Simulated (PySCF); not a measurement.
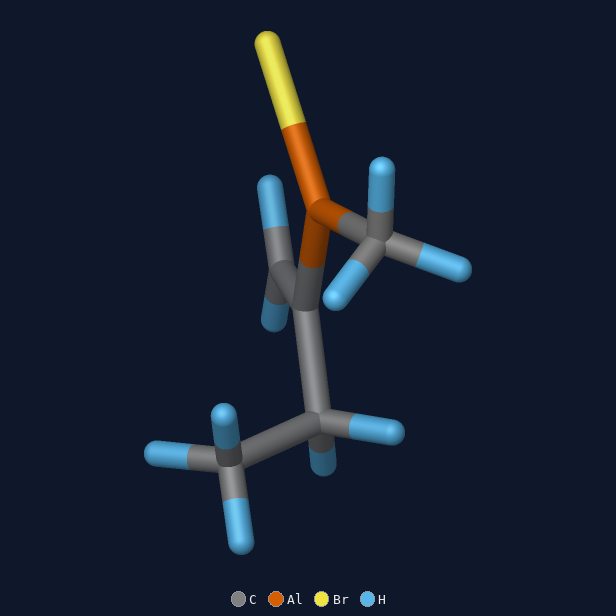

Computed geometry: GFN2-xTB optimisation. No frequency run is at hand to confirm it as a minimum. Method: PBE0/pcSseg-1, gas phase (PySCF 2.14.0).

What does the calculation give?

The species is C₅H₁₀AlBr (`C=[C](CC)[Al]([CH3])[Br]`).
- dipole moment: 2.36 D
- HOMO energy (Kohn–Sham orbital): −7.63 eV
- LUMO energy (Kohn–Sham orbital): −1.31 eV
- HOMO–LUMO gap: 6.32 eV

The geometry is semi-empirical. Around Al, Br such bond lengths and angles can be off by a tenth of an ångström or more and by several degrees, and values that hang on the shape move with them.

Run time: the PBE0/pcSseg-1 NMR shielding run behind this (17 atoms in its input) took 85 s on one thread of Intel Xeon at 2.5 GHz, with a peak memory of 0.85 GiB. The host was shared, so the time is rough.
